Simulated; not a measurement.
# H3InO3 (SMILES [OH][In]([OH])[OH]): what the fields show

Input file:

```
crystal:
  periodic: [false, false, false]
  atoms:
    - {symbol: O, position_ang: [-1.905633, 0.445690, -0.146566]}
    - {symbol: In, position_ang: [0.008430, -0.009966, -0.006308]}
    - {symbol: O, position_ang: [0.989115, 0.352292, 1.666424]}
    - {symbol: O, position_ang: [0.942763, -0.827666, -1.539095]}
    - {symbol: H, position_ang: [-2.245059, 0.837316, 0.662577]}
    - {symbol: H, position_ang: [1.911103, 0.087557, 1.610307]}
    - {symbol: H, position_ang: [0.360681, -0.953125, -2.293239]}
basis:
  gaussian: {orbitals: def2-TZVPP}
hamiltonian: {xc: pbe0, dispersion: d4}
output: {orbitals: {seedname: orbitals}}
```

Run with:

```sh
dft run in.yaml --threads 2 --pin off --events-out ev --progress --plain --max-ram 32768MiB --backend cpu
```

Geometry: PBE0-D4/def2-TZVP; core potentials replace the inner electrons of In.

The calculation used RKS PBE0-D4/def2-TZVPP.

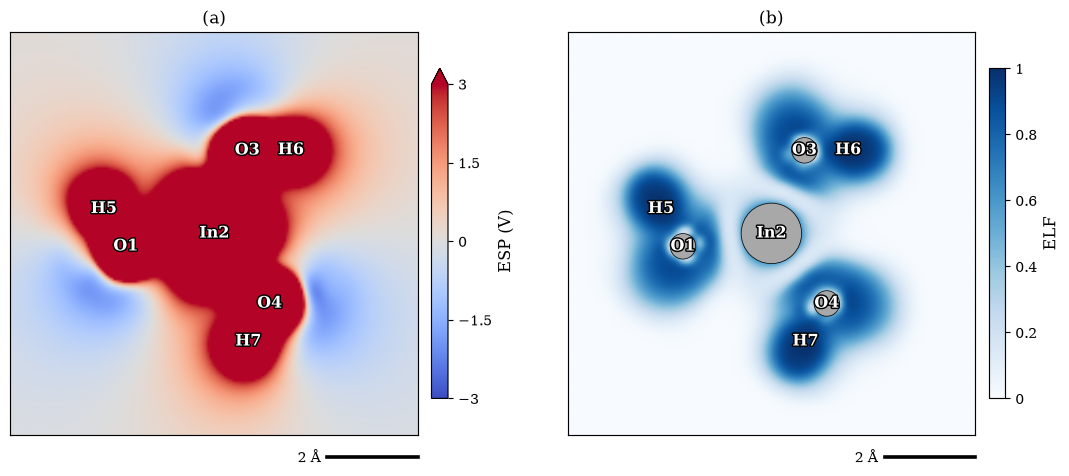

Figure 1. (a) electrostatic potential; (b) ELF on the molecular plane. Grey discs cover the atomic cores in the ELF map.

Read the bonding off the picture.

Answer. Atoms in the plane: O, In and H.
In–O (1.97 Å): the ELF peaks at about 0.80 in the valence shell of O, 0.6 Å from its nucleus, and drops to about 0.15 between the two atoms.
O–H (0.96 Å): the ELF climbs to about 1 towards the hydrogen, as it does in any bond to H (an ordinary covalent bond to hydrogen).
The ELF also peaks beside O4, O1 and O3, away from the bonds: lone-pair regions.
In this plane, outside the dense part of the molecule, the potential is most negative (−2.1 V) near O1, O3 and O4.

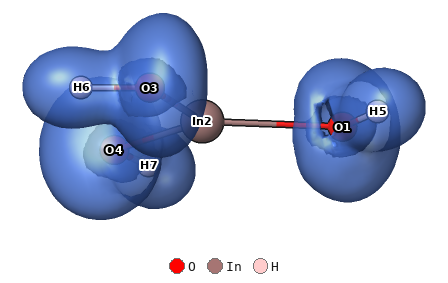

Figure 2. Isosurface of the electron localisation function at 0.75 (blue), seen from one side. Core shells and regions of very low density are left out.

Identify the bonds, lone pairs and shells in this picture.

Answer. At this value the surface marks out three joined regions spread over several atoms (H, O), in which their bonds and any lone pairs are merged.

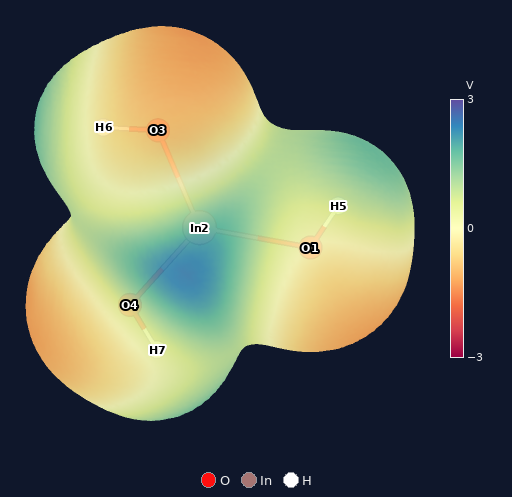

Figure 3. The electrostatic potential painted on the density surface at 0.001 e/bohr³, seen at a tilt; the colour scale runs from red (negative) to blue (positive).

Which sites attract a positive test charge, and which a negative one?

Answer. A positive charge is drawn to the negative regions and a negative charge to the positive ones. The most negative region (about −1.3 V) lies over O1, O3 and O4, the most positive (about +2.4 V) over In2.

The PBE0-D4/def2-TZVPP single point behind this (7 atoms in its input) needed 4 s of wall time on 2 threads (processor not recorded). The program was a development build.
